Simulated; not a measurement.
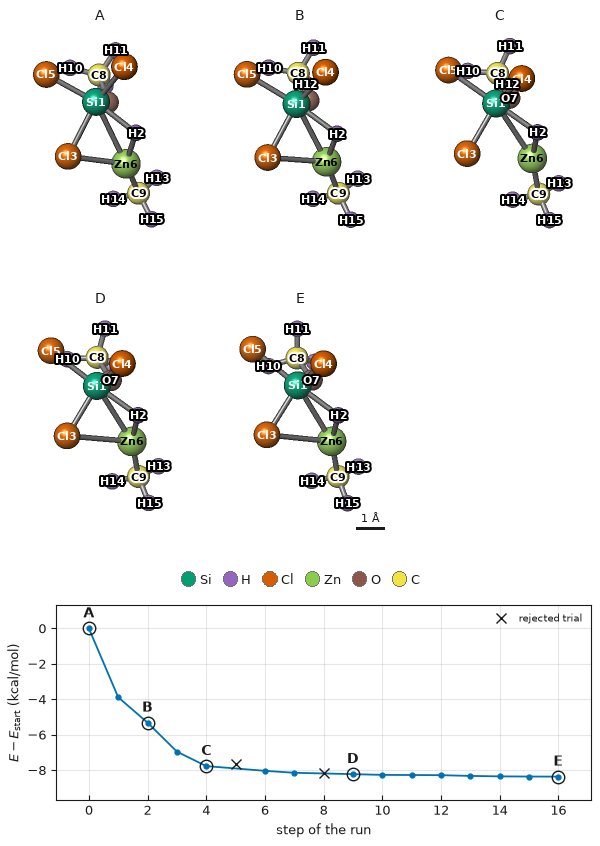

Frames of a constrained relaxation of C$_{2}$H$_{7}$Cl$_{3}$OSiZn, marked on the history of the run. Style: ball-and-stick. Shown from a free direction.

The reaction that was planned forms Si1–O7, H2–Zn6 and breaks Si1–H2, Zn6–O7 (atoms numbered from 1 in input order).

The calculation used RKS PBE0-D4/def2-SVP. Set-up: held fixed: the distance between atoms 1 (Si) and 7 (O), the distance between atoms 2 (H) and 6 (Zn), the distance between atoms 1 (Si) and 2 (H), the distance between atoms 6 (Zn) and 7 (O), counting from 1; force threshold 0.04 eV/Å; at most 150 steps.

What happens along the run?

Answer. Over 14 accepted moves (16 points after the start) the energy falls by 8.36 kcal/mol. The largest force component left free by the constraints goes from 0.93 to 0.028 eV/Å. The line search rejected the trial steps at points 5, 8 of the run, counted from 0. The forces were under the threshold at step 9 (counted from 0), but the run went on from there. H11 moves most after the best rigid fit: 0.69 Å. Largest moves by element: H 0.69 Å, Cl 0.67 Å, Zn 0.34 Å, O 0.25 Å, C 0.11 Å, Si 0.07 Å. Among the contacts that change: Cl3–Zn6 2.449 → 2.824 Å, Si1–Cl3 2.229 → 2.125 Å, Zn6–C9 1.997 → 1.938 Å, Si1–Cl5 2.065 → 2.105 Å. Bond angles that change, for instance: Cl3–Si1–Cl4 141.9° → 120.3°, Cl3–Si1–O7 96.1° → 109.3°, Cl3–Si1–Zn6 57.1° → 69.2°. Among other motions, torsion angles change about Si1–O7 by about 25°. From step 0 to 2: Cl4 moves most (0.22 Å), energy −5.32 kcal/mol. From step 2 to 4: Cl4 moves most (0.38 Å), energy −2.45 kcal/mol. From step 4 to 9: H10 moves most (0.20 Å), energy −0.45 kcal/mol. From step 9 to 16: H atoms move most (0.30 Å), energy −0.14 kcal/mol.

```
step  E − E(0), kcal/mol  largest force component, eV/Å      note
   0                0.00                         0.9308          
   1               -3.89                         0.6572          
   2               -5.32                         0.3488          
   3               -6.95                         0.2494          
   4               -7.77                         0.2285          
   5               -7.64                         0.2496  rejected
   6               -8.03                         0.0676          
   7               -8.14                         0.0626          
   8               -8.14                         0.3380  rejected
   9               -8.22                         0.0216          
  10               -8.26                         0.0813          
  11               -8.27                         0.1624          
  12               -8.28                         0.1385          
  13               -8.32                         0.0463          
  14               -8.35                         0.0184          
  15               -8.36                         0.0582          
  16               -8.36                         0.0279
```

Cost: the PBE0-D4/def2-SVP run behind this (15 atoms in its input) took 51 s of wall time on one NVIDIA H100 GPU, with 4 threads of AMD EPYC 7R13. Launch command: `dft run in.yaml --threads 4 --pin off --events-out ev --progress --plain --max-ram 66560MiB --backend cuda --devices 0, --max-vram 37GiB`. The host and GPU were shared, and the program was a development build.
